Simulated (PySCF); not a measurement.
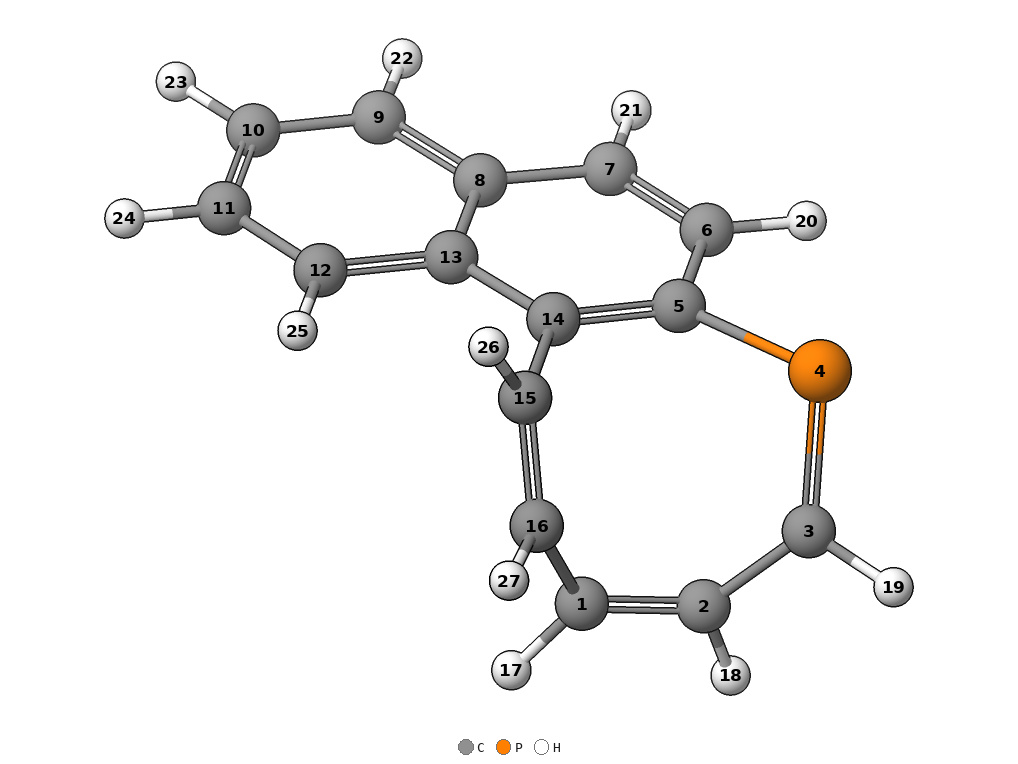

Atoms carry their numbers in the input. The computed structure is the end point of a GFN2-xTB optimisation. No frequency run is at hand to confirm it as a minimum.

List the bonds and their lengths. Leave out bonds to hydrogen.

| bond | length (Å) | order |
| --- | --- | --- |
| C1–C2 | 1.334 | double |
| C1–C16 | 1.466 | single |
| C2–C3 | 1.447 | single |
| C3–P4 | 1.679 | double |
| P4–C5 | 1.840 | single |
| C5–C6 | 1.410 | aromatic |
| C5–C14 | 1.375 | aromatic |
| C6–C7 | 1.363 | aromatic |
| C7–C8 | 1.411 | aromatic |
| C8–C9 | 1.410 | aromatic |
| C8–C13 | 1.419 | aromatic |
| C9–C10 | 1.367 | aromatic |
| C10–C11 | 1.403 | aromatic |
| C11–C12 | 1.367 | aromatic |
| C12–C13 | 1.411 | aromatic |
| C13–C14 | 1.420 | aromatic |
| C14–C15 | 1.474 | single |
| C15–C16 | 1.327 | double |

The calculation behind this (27 atoms in its input) took 4.3 min of wall time on one thread of Arm Neoverse N1, with a peak memory of 0.66 GiB. The host was shared, so the time is rough.
